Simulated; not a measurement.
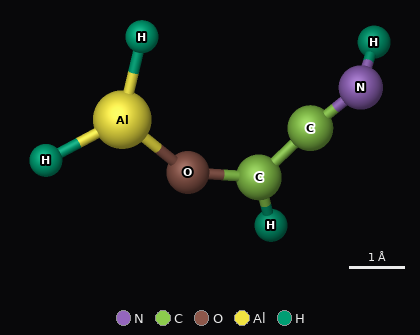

*The input geometry (ball-and-stick view, seen at a tilt). Sticks mark near contacts.*

Bond lengths as drawn: Al–H 1.59 to 1.60 Å, Al–O 1.73 Å, C–C 1.32 Å, C–H 1.08 Å, C–N 1.24 Å, C–O 1.37 Å and H–N 1.03 Å.

# Nudged elastic band of C$_{2}$H$_{4}$AlNO

- system: C$_{2}$H$_{4}$AlNO, SMILES N=C=C[O][AlH2]
- method: RKS PBE0-D4/6-31G

It belongs to a series of runs on one base structure; here: band between the two ends.

What the program printed
```
Engine: dft, aarch64-unknown-linux-gnu
Functional definition: PBE0
  parameter a = 0.25
  parameter kappa = 0.804
  parameter beta = 0.06672455060314922
  exchange = (1 - a)*pbe_x(kappa = kappa, mu = beta*pi^2/3) + a*exact_x
  correlation = pbe_c(beta = beta)
797 factors; integrals over basis functions are off by at most 1.7e-4 eV
mean field evaluation 1: about -12253.9169 eV, gradient 5.1e1 eV
mean field evaluation 2: about -12239.6603 eV, gradient 9.6e1 eV
mean field evaluation 4: about -12259.1703 eV, gradient 6.3e0 eV
mean field evaluation 8: about -12259.2564 eV, gradient 2.9e-1 eV
mean field evaluation 16: about -12259.2567 eV, gradient 1.9e-5 eV
mean field -12259.25665737 eV, -450.5193725356 hartree, gradient 1.9e-5 eV, S^2 0.000000; 0 other end points of the search recorded, 0 dependent functions left out
the calculation of the forces begins
reference -12259.25668963 eV, -450.5193737213 hartree; 22, 22 occupied and 35, 35 virtual orbitals, 797 factors
797 factors; integrals over basis functions are off by at most 1.7e-4 eV
mean field evaluation 32: about -12259.2615 eV, gradient 3.1e-5 eV
mean field -12259.26153382 eV, -450.5195517419 hartree, gradient 3.1e-5 eV, S^2 0.000000; 0 other end points of the search recorded, 0 dependent functions left out
[... from here on the field's lines of each further geometry are left out, up to the last ...]
NEB iter   1: max|band force component| = 3.285e-1 eV/Å  barrier→ = 0.1217 eV  barrier← = 0.1200 eV  CI = image 3  Δτ_max = 0.0054 Å  (187 SCF iters)
NEB iter   2: max|band force component| = 7.453e-1 eV/Å  barrier→ = 0.1190 eV  barrier← = 0.1173 eV  CI = image 3  Δτ_max = 0.0118 Å  (155 SCF iters)
NEB iter   3: max|band force component| = 1.629e0 eV/Å  barrier→ = 0.1242 eV  barrier← = 0.1225 eV  CI = image 3  Δτ_max = 0.0065 Å  (156 SCF iters)
NEB iter   4: max|band force component| = 2.715e-1 eV/Å  barrier→ = 0.1145 eV  barrier← = 0.1127 eV  CI = image 3  Δτ_max = 0.0017 Å  (150 SCF iters)
NEB iter   5: max|band force component| = 1.935e-1 eV/Å  barrier→ = 0.1131 eV  barrier← = 0.1113 eV  CI = image 3  Δτ_max = 0.0145 Å  (118 SCF iters)
NEB iter   6: max|band force component| = 6.663e-1 eV/Å  barrier→ = 0.1065 eV  barrier← = 0.1048 eV  CI = image 3  Δτ_max = 0.0102 Å  (163 SCF iters)
NEB iter   7: max|band force component| = 1.355e0 eV/Å  barrier→ = 0.1111 eV  barrier← = 0.1094 eV  CI = image 3  Δτ_max = 0.0061 Å  (152 SCF iters)
NEB iter   8: max|band force component| = 1.100e-1 eV/Å  barrier→ = 0.1041 eV  barrier← = 0.1023 eV  CI = image 3  Δτ_max = 0.0007 Å  (149 SCF iters)
NEB iter   9: max|band force component| = 1.048e-1 eV/Å  barrier→ = 0.1037 eV  barrier← = 0.1019 eV  CI = image 3  Δτ_max = 0.0126 Å  (108 SCF iters)
NEB iter  10: max|band force component| = 3.387e-1 eV/Å  barrier→ = 0.0997 eV  barrier← = 0.0980 eV  CI = image 3  Δτ_max = 0.0053 Å  (157 SCF iters)
NEB iter  11: max|band force component| = 7.852e-1 eV/Å  barrier→ = 0.1009 eV  barrier← = 0.0991 eV  CI = image 3  Δτ_max = 0.0031 Å  (150 SCF iters)
NEB iter  12: max|band force component| = 1.338e-1 eV/Å  barrier→ = 0.0986 eV  barrier← = 0.0969 eV  CI = image 3  Δτ_max = 0.0009 Å  (121 SCF iters)
NEB iter  13: max|band force component| = 8.790e-2 eV/Å  barrier→ = 0.0984 eV  barrier← = 0.0966 eV  CI = image 3  Δτ_max = 0.0050 Å  (109 SCF iters)
NEB iter  14: max|band force component| = 1.887e-1 eV/Å  barrier→ = 0.0975 eV  barrier← = 0.0958 eV  CI = image 3  Δτ_max = 0.0030 Å  (125 SCF iters)
NEB iter  15: max|band force component| = 3.841e-1 eV/Å  barrier→ = 0.0977 eV  barrier← = 0.0959 eV  CI = image 3  Δτ_max = 0.0056 Å  (125 SCF iters)
NEB iter  16: max|band force component| = 8.010e-1 eV/Å  barrier→ = 0.0994 eV  barrier← = 0.0977 eV  CI = image 3  Δτ_max = 0.0036 Å  (146 SCF iters)
NEB iter  17: max|band force component| = 6.137e-2 eV/Å  barrier→ = 0.0969 eV  barrier← = 0.0951 eV  CI = image 3  Δτ_max = 0.0004 Å  (134 SCF iters)
NEB iter  18: max|band force component| = 5.551e-2 eV/Å  barrier→ = 0.0968 eV  barrier← = 0.0950 eV  CI = image 3  Δτ_max = 0.0109 Å  (101 SCF iters)
NEB iter  19: max|band force component| = 3.274e-1 eV/Å  barrier→ = 0.0952 eV  barrier← = 0.0935 eV  CI = image 3  Δτ_max = 0.0048 Å  (142 SCF iters)
NEB iter  20: max|band force component| = 6.627e-1 eV/Å  barrier→ = 0.0964 eV  barrier← = 0.0947 eV  CI = image 3  Δτ_max = 0.0030 Å  (141 SCF iters)
NEB iter  21: max|band force component| = 5.970e-2 eV/Å  barrier→ = 0.0947 eV  barrier← = 0.0929 eV  CI = image 3  Δτ_max = 0.0004 Å  (123 SCF iters)
NEB iter  22: max|band force component| = 5.145e-2 eV/Å  barrier→ = 0.0946 eV  barrier← = 0.0929 eV  CI = image 3  Δτ_max = 0.0037 Å  (100 SCF iters)
NEB iter  23: max|band force component| = 7.669e-2 eV/Å  barrier→ = 0.0943 eV  barrier← = 0.0925 eV  CI = image 3  Δτ_max = 0.0011 Å  (122 SCF iters)
NEB iter  24: max|band force component| = 1.583e-1 eV/Å  barrier→ = 0.0943 eV  barrier← = 0.0925 eV  CI = image 3  Δτ_max = 0.0025 Å  (116 SCF iters)
NEB iter  25: max|band force component| = 3.388e-1 eV/Å  barrier→ = 0.0946 eV  barrier← = 0.0928 eV  CI = image 3  Δτ_max = 0.0015 Å  (122 SCF iters)
NEB iter  26: max|band force component| = 3.497e-2 eV/Å  barrier→ = 0.0941 eV  barrier← = 0.0924 eV  CI = image 3  Δτ_max = 0.0797 Å  (115 SCF iters)
NEB iter  27: max|band force component| = 3.741e-1 eV/Å  barrier→ = 0.1108 eV  barrier← = 0.1090 eV  CI = image 3  Δτ_max = 0.0398 Å  (32 SCF iters)
NEB iter  28: max|band force component| = 1.322e-1 eV/Å  barrier→ = 0.0951 eV  barrier← = 0.0933 eV  CI = image 3  Δτ_max = 0.0799 Å  (157 SCF iters)
NEB iter  29: max|band force component| = 5.015e-1 eV/Å  barrier→ = 0.1326 eV  barrier← = 0.1308 eV  CI = image 4  Δτ_max = 0.0402 Å  (151 SCF iters)
NEB iter  30: max|band force component| = 2.227e-1 eV/Å  barrier→ = 0.0927 eV  barrier← = 0.0909 eV  CI = image 3  Δτ_max = 0.0561 Å  (146 SCF iters)
NEB iter  31: max|band force component| = 6.577e-2 eV/Å  barrier→ = 0.0926 eV  barrier← = 0.0908 eV  CI = image 3  Δτ_max = 0.0245 Å  (143 SCF iters)
the calculation of the forces begins
reference -12259.24058667 eV, -450.5187819483 hartree; 22, 22 occupied and 35, 35 virtual orbitals, 797 factors
797 factors; integrals over basis functions are off by at most 2.0e-4 eV
mean field evaluation 1088: about -12253.7325 eV, gradient 5.2e1 eV
mean field -12259.16922120 eV, -450.5161593158 hartree, gradient 2.5e-5 eV, S^2 0.000000; 1 other end points of the search recorded, 0 dependent functions left out
the calculation of the forces begins
reference -12259.16925435 eV, -450.5161605339 hartree; 22, 22 occupied and 35, 35 virtual orbitals, 797 factors
NEB iter  32: max|band force component| = 2.466e-2 eV/Å  barrier→ = 0.0925 eV  barrier← = 0.0907 eV  CI = image 3  Δτ_max = 0.0000 Å  (285 SCF iters)
```

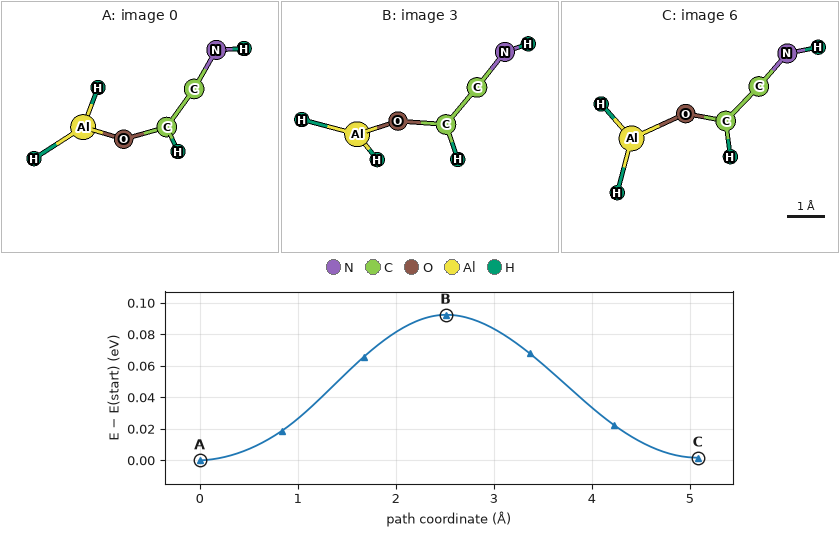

*Images of the last band (counted from 0; ball-and-stick, seen at a tilt) above the energy along the path; the line is a cubic interpolation that uses the forces.*

The highest image is number 3, 0.092 eV above the start and 0.091 eV above the end (the climbing image); the end lies 0.002 eV above the start. The path is 5.08 Å long. The band converged in 32 iterations.

```
Total energy: -12259.30264332 eV, -450.5210624881 hartree
Atom 0 at     1.417961     2.364186    -0.406733 Å, force    -0.004831     0.004277     0.000357 eV/Å
Atom 1 at     1.023248     1.195855    -0.530021 Å, force     0.001757    -0.004774    -0.003359 eV/Å
Atom 2 at     0.752706    -0.092995    -0.625735 Å, force     0.001753    -0.004176     0.013963 eV/Å
Atom 3 at     0.175386    -0.820515     0.387807 Å, force    -0.019591     0.000481    -0.011019 eV/Å
Atom 4 at    -1.299701    -1.526477     0.959034 Å, force     0.017580     0.007106    -0.001709 eV/Å
Atom 5 at     0.802765     3.132392    -0.699036 Å, force     0.003163    -0.003076     0.001793 eV/Å
Atom 6 at     1.022379    -0.634439    -1.526549 Å, force     0.000369     0.000918    -0.001019 eV/Å
Atom 7 at    -2.642115    -1.319919     0.103321 Å, force    -0.000429    -0.000832     0.000134 eV/Å
Atom 8 at    -1.164128    -2.344288     2.320911 Å, force     0.000229     0.000076     0.000860 eV/Å
Dipole moment:    -0.528188    -0.043630    -0.256029 e Å
this run last wrote the band of iteration 32 to [file]; this run last wrote the band within `neb.f_tol` of iteration 26 to [file]
```

The last band as extended XYZ (Å, eV, eV/Å)
```
9
Properties=species:S:1:pos:R:3:forces:R:3 image=0 energy=-12259.39510
N     0.4691    2.1737   -1.1114    0.0022  -0.0061   0.0097
C     0.7149    0.9832   -0.8731    0.0003   0.0033  -0.0060
C     1.0815   -0.2219   -0.4699   -0.0029  -0.0071   0.0043
O     0.3754   -0.9919    0.4136   -0.0108   0.0016   0.0039
Al   -1.0767   -1.1753    1.3406    0.0011   0.0007   0.0041
H    -0.1177    2.4169   -1.9172   -0.0010  -0.0007  -0.0052
H     1.9900   -0.6723   -0.8502    0.0081   0.0081  -0.0072
H    -2.2647   -0.1164    1.1418    0.0029   0.0007  -0.0017
H    -1.0832   -2.4423    2.3090    0.0000  -0.0006  -0.0019
9
Properties=species:S:1:pos:R:3:forces:R:3 image=1 energy=-12259.37641
N     0.7545    2.2957   -0.8002   -0.0156  -0.0069  -0.0073
C     0.7998    1.0575   -0.7546    0.0017   0.0016   0.0027
C     1.0062   -0.2332   -0.5548    0.0054  -0.0034   0.0149
O     0.3251   -0.9914    0.3580   -0.0173  -0.0190  -0.0164
Al   -1.1545   -1.2895    1.2039    0.0158   0.0133  -0.0058
H     0.1160    2.7495   -1.4633   -0.0068  -0.0020  -0.0044
H     1.7624   -0.7591   -1.1255    0.0130   0.0095   0.0082
H    -2.4745   -0.4920    0.7616    0.0124   0.0232   0.0093
H    -1.0463   -2.3836    2.3580   -0.0086  -0.0163  -0.0014
9
Properties=species:S:1:pos:R:3:forces:R:3 image=2 energy=-12259.32938
N     1.0958    2.3596   -0.5685   -0.0190  -0.0088  -0.0037
C     0.9123    1.1345   -0.6327   -0.0123  -0.0039   0.0062
C     0.8942   -0.1862   -0.6022    0.0180   0.0006   0.0177
O     0.2615   -0.9247    0.3647   -0.0208  -0.0225  -0.0310
Al   -1.2395   -1.4083    1.0754    0.0203   0.0113   0.0011
H     0.4457    2.9866   -1.0568   -0.0067   0.0003  -0.0047
H     1.4272   -0.7520   -1.3582    0.0246  -0.0001   0.0083
H    -2.6084   -0.9038    0.4080   -0.0026   0.0304   0.0131
H    -1.1003   -2.3519    2.3534   -0.0015  -0.0073  -0.0070
9
Properties=species:S:1:pos:R:3:forces:R:3 image=3 energy=-12259.30261
N     1.4180    2.3642   -0.4067   -0.0048   0.0043   0.0004
C     1.0232    1.1959   -0.5300    0.0018  -0.0048  -0.0034
C     0.7527   -0.0930   -0.6257    0.0018  -0.0042   0.0140
O     0.1754   -0.8205    0.3878   -0.0196   0.0005  -0.0110
Al   -1.2997   -1.5265    0.9590    0.0176   0.0071  -0.0017
H     0.8028    3.1324   -0.6990    0.0032  -0.0031   0.0018
H     1.0224   -0.6344   -1.5265    0.0004   0.0009  -0.0010
H    -2.6421   -1.3199    0.1033   -0.0004  -0.0008   0.0001
H    -1.1641   -2.3443    2.3209    0.0002   0.0001   0.0009
9
Properties=species:S:1:pos:R:3:forces:R:3 image=4 energy=-12259.32712
N     1.7001    2.3074   -0.3081    0.0098   0.0014   0.0113
C     1.1053    1.2335   -0.4655   -0.0102   0.0004   0.0137
C     0.5824    0.0333   -0.6388    0.0081  -0.0127  -0.0065
O     0.0481   -0.6968    0.3937   -0.0092   0.0190   0.0056
Al   -1.3279   -1.6362    0.8679    0.0057   0.0016  -0.0066
H     1.1767    3.1862   -0.3929    0.0214   0.0036  -0.0085
H     0.5854   -0.4137   -1.6281   -0.0319   0.0099  -0.0061
H    -2.5683   -1.7349   -0.1458    0.0050  -0.0327  -0.0107
H    -1.2133   -2.3251    2.3006    0.0014   0.0095   0.0077
9
Properties=species:S:1:pos:R:3:forces:R:3 image=5 energy=-12259.37248
N     1.9207    2.1929   -0.2576    0.0092  -0.0027  -0.0020
C     1.1310    1.2571   -0.4302    0.0033  -0.0028   0.0006
C     0.3964    0.1810   -0.6508   -0.0104   0.0059   0.0011
O    -0.1124   -0.5759    0.3692   -0.0051   0.0129   0.0041
Al   -1.3276   -1.7281    0.8008   -0.0018  -0.0071  -0.0015
H     1.5591    3.1479   -0.1600    0.0138  -0.0005   0.0014
H     0.1751   -0.1153   -1.6722   -0.0180   0.0112   0.0001
H    -2.4057   -2.1385   -0.3148    0.0122  -0.0264  -0.0094
H    -1.2481   -2.2672    2.2987   -0.0031   0.0095   0.0056
9
Properties=species:S:1:pos:R:3:forces:R:3 image=6 energy=-12259.39335
N     0.5279    2.7052   -0.9577    0.0014  -0.0033   0.0015
C     0.4454    1.4826   -0.7942    0.0006   0.0032  -0.0001
C     0.4972    0.1870   -0.5362   -0.0008   0.0003  -0.0004
O    -0.2711   -0.3907    0.4355   -0.0009  -0.0020   0.0014
Al   -0.6185   -1.8522    1.2911   -0.0001   0.0012   0.0001
H    -0.0920    3.1726   -1.6277   -0.0011   0.0001  -0.0015
H     1.1558   -0.4495   -1.1206    0.0007   0.0009  -0.0006
H     0.1889   -3.1770    0.8809    0.0001  -0.0005  -0.0003
H    -1.7452   -1.7241    2.4118    0.0002   0.0000   0.0000
```

This output came from the following input.

Input file
```yaml
crystal:
  periodic: [false, false, false]
  atoms:
    - { symbol: "N", position_ang: [0.469084, 2.173717, -1.111444] }
    - { symbol: C, position_ang: [0.714857, 0.983188, -0.873126] }
    - { symbol: C, position_ang: [1.081523, -0.221878, -0.469934] }
    - { symbol: O, position_ang: [0.375353, -0.991904, 0.413563] }
    - { symbol: Al, position_ang: [-1.076693, -1.175269, 1.340582] }
    - { symbol: H, position_ang: [-0.117738, 2.416909, -1.91725] }
    - { symbol: H, position_ang: [1.990012, -0.672294, -0.850214] }
    - { symbol: H, position_ang: [-2.26465, -0.116354, 1.141849] }
    - { symbol: H, position_ang: [-1.083247, -2.442315, 2.308974] }
basis:
  gaussian: { orbitals: "6-31G" }
hamiltonian:
  xc: pbe0
  dispersion: d4
neb:
  order_check: false
  images: 5
  f_tol: 0.05
  max_iterations: 60
  initial_path: idpp
  optimiser: lbfgs
  climbing: true
  final_atoms:
    - { symbol: "N", position_ang: [0.92600871, 2.42676659, -1.33399968] }
    - { symbol: C, position_ang: [0.69392242, 1.26723584, -0.97340788] }
    - { symbol: C, position_ang: [0.57532719, 0.04265107, -0.48960458] }
    - { symbol: O, position_ang: [-0.36106764, -0.27766115, 0.45314727] }
    - { symbol: Al, position_ang: [-0.96289577, -1.51991987, 1.49397627] }
    - { symbol: H, position_ang: [0.44434729, 2.81149011, -2.15341804] }
    - { symbol: H, position_ang: [1.22694372, -0.74445808, -0.85870644] }
    - { symbol: H, position_ang: [-0.25894367, -2.96083148, 1.43467052] }
    - { symbol: H, position_ang: [-2.19514125, -1.09147303, 2.41034256] }
```

Launch command:
```bash
dft run input.yaml --threads 1 --pin off --max-ram 2048MiB --backend cpu --events-out ev --progress --plain --runs-dir out
```

Key numbers

- outcome: converged
- highest image above the start: 0.092 eV
- highest image above the end: 0.091 eV
- hardware: 1 thread of Arm Neoverse V1, 24 GiB of memory available, shared host
- wall time: 7.1 min
- peak memory: 0.13 GiB

Whether the highest image is a saddle point, and of what order, was not checked.
